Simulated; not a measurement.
Single-point calculation, with input and output: CH6AlNOS

System: CH6AlNOS, multiplicity 2, SMILES N[CH2][Al]([OH])[SH].
Method: UHF, ccsd_t/6-31G*.

The geometry comes from this level: PBE0-D4/def2-TZVP.

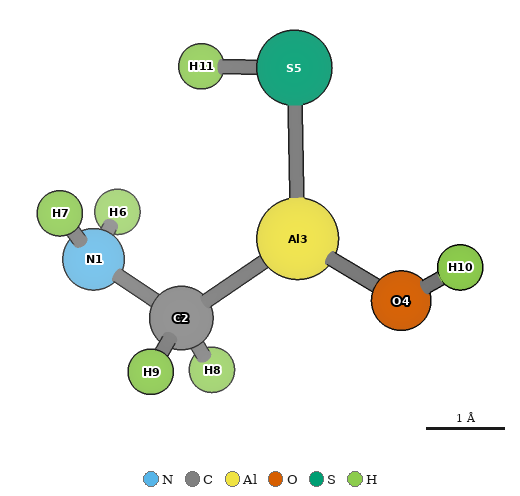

Figure 1. The structure (ball-and-stick view, seen at a tilt; atoms are numbered from 1 in the order of the input). Sticks mark near contacts.

### Input
```yaml
crystal:
  periodic: [false, false, false]
  atoms:
    - {symbol: N, position_ang: [-0.780560, -1.237446, 1.217149]}
    - {symbol: C, position_ang: [0.423657, -0.981519, 0.414271]}
    - {symbol: Al, position_ang: [0.476700, 0.659380, -0.675777]}
    - {symbol: O, position_ang: [1.832635, 1.031347, -1.619078]}
    - {symbol: S, position_ang: [-1.232736, 2.035058, -0.679624]}
    - {symbol: H, position_ang: [-1.603966, -1.299427, 0.631803]}
    - {symbol: H, position_ang: [-0.946168, -0.488209, 1.877211]}
    - {symbol: H, position_ang: [0.591912, -1.846695, -0.237159]}
    - {symbol: H, position_ang: [1.291295, -0.991643, 1.083820]}
    - {symbol: H, position_ang: [1.929006, 1.805433, -2.170237]}
    - {symbol: H, position_ang: [-1.916474, 1.256621, 0.178218]}
basis:
  gaussian: {orbitals: "6-31G*", final_grid: {core_spheres: 8, valence_spheres: 7, degree: 23}}
magnetization: {spin_polarized: true, initial_magnetization: 1}
hamiltonian: {xc: {name: HF}}
correlation: {method: ccsd_t}
```

Run on 4 threads of Arm Neoverse V1, 23 GiB of memory available, shared host.

Launched with:
```bash
dft run in.yaml --threads 4 --pin off --events-out ev --progress --plain --max-ram 10444MiB
```

### The program's output
```
Error: a molecule whose nuclei and cores have a total charge of 56 cannot have a net charge of 0 together with 1 unpaired electrons
```

### What the run reported

```json
{"quantity": "outcome", "value": "refused by the program"}
```

### What went wrong

This input holds a deliberate fault: the charge and multiplicity don't fit the number of electrons. The program refused the input: “a molecule whose nuclei and cores have a total charge of 56 cannot have a net charge of 0 together with 1 unpaired electrons”

The run behind this (11 atoms in its input) lasted 0.05 s of wall time on 4 threads of Arm Neoverse V1. The machine was shared, and the program was a development build.
